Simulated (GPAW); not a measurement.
## Run report: CH5Ge (charge −1), property calculation

- system: CH5Ge, charge −1, SMILES [CH3][GeH2-]
- method: r2SCAN/plane waves, RKS, scalar-relativistic datasets (GPAW 26.7.0)

The geometry comes from this level: GFN2-xTB.

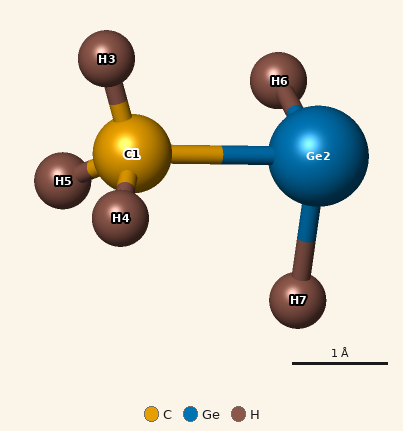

Fig. 1: The input geometry (ball-and-stick view, seen at a tilt; atoms are numbered from 1 in the order of the input). Sticks mark near contacts. Bond lengths as drawn: C–Ge 2.07 Å, C–H 1.09 to 1.10 Å and Ge–H 1.73 Å.

Key numbers:

```tsv
quantity	value
outcome	converged
energy relative to the program's reference atoms	−39.6072 eV
largest force	1.529 eV/Å
hardware	1 thread of Intel Xeon @ 2.70GHz, 189 GiB of memory available, shared host
wall time	2 min
peak memory	0.83 GiB
```

The input (sp.py):
```python
from ase.io import read
from gpaw import GPAW, PW

# Structure
molecule = read('mol.sdf')
molecule.center(vacuum=5.5)

# DFT calculator
dft = GPAW(mode=PW(500),
           maxiter=100,
           symmetry='off',
           charge=-1,
           mixer={'name': 'pulay', 'beta': 0.1, 'nmaxold': 5, 'weight': 1.0},
           xc='MGGA_X_R2SCAN+MGGA_C_R2SCAN',
           txt='mol.txt')
molecule.calc = dft

energy = molecule.get_potential_energy()
print(f'Energy                  {energy:.5f} eV')
forces = molecule.get_forces()
print('Forces (eV/Ang)')
for symbol, f in zip(molecule.symbols, forces):
    print(f'{symbol:2} {f[0]:9.4f} {f[1]:9.4f} {f[2]:9.4f}')
homo, lumo = dft.get_homo_lumo()
print(f'HOMO = {homo:.3f} eV')
print(f'LUMO                    {lumo:.3f} eV')
print(f'Gap = {lumo - homo:.3f} eV')
```

File mol.sdf:
```

     RDKit          3D

  7  6  0  0  0  0  0  0  0  0999 V2000
   -0.2420   -0.7555   -0.1598 C   0  0  0  0  0  0  0  0  0  0  0  0
    0.4857    0.7679    1.0373 Ge  0  0  0  0  0  3  0  0  0  0  0  0
   -1.1747   -1.1589    0.2522 H   0  0  0  0  0  0  0  0  0  0  0  0
    0.4680   -1.5902   -0.1978 H   0  0  0  0  0  0  0  0  0  0  0  0
   -0.4448   -0.4565   -1.1864 H   0  0  0  0  0  0  0  0  0  0  0  0
   -0.6768    1.8936    0.4369 H   0  0  0  0  0  0  0  0  0  0  0  0
    1.5847    1.2996   -0.1824 H   0  0  0  0  0  0  0  0  0  0  0  0
  2  1  1  0
  3  1  1  0
  4  1  1  0
  5  1  1  0
  6  2  1  0
  7  2  1  0
M  CHG  1   2  -1
M  END
$$$$
```

Launch command:
```bash
python3 sp.py
```

Output:
```
Energy                  -39.60719 eV
Forces (eV/Ang)
C    -0.0245   -0.2548    0.1355
Ge   -0.1321    0.8326   -1.2752
H    -0.0079    0.0561    0.0851
H     0.0693    0.0346    0.0592
H     0.0084    0.1538   -0.1285
H     0.5765   -0.5380    0.4331
H    -0.4713   -0.2627    0.7222
HOMO = 0.517 eV
LUMO                    2.048 eV
Gap = 1.532 eV
```
